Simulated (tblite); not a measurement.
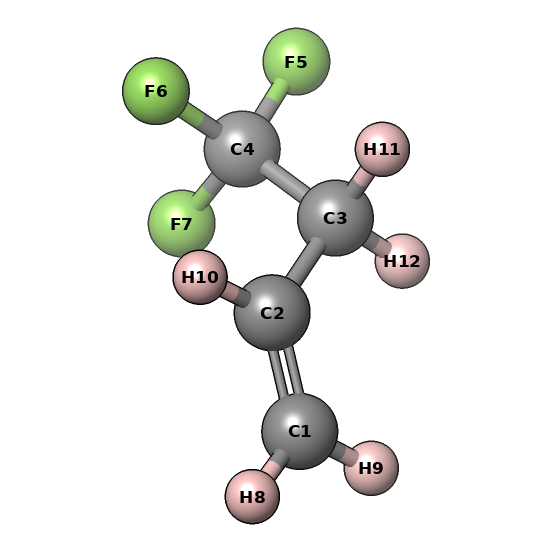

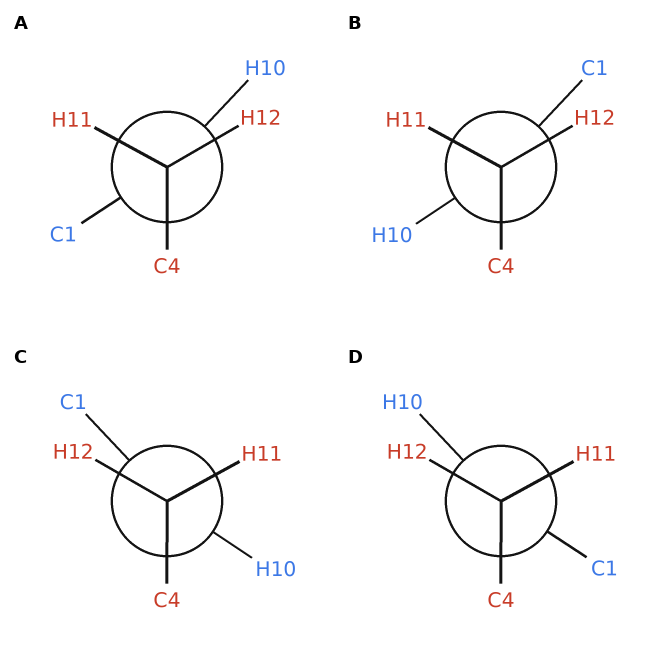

Depth is shown by fading: the farther an atom, the more it takes the colour of the background. Bonds that would overlap in a projection are set slightly apart. The computed structure is the end point of a GFN2-xTB optimisation. A GFN2-xTB frequency run at this geometry shows a minimum.

Which Newman projection shows the view along C3–C2, with C3 in front?

Answer. C. The torsion angle C4–C3–C2–C1 is 123°, anticlinal.
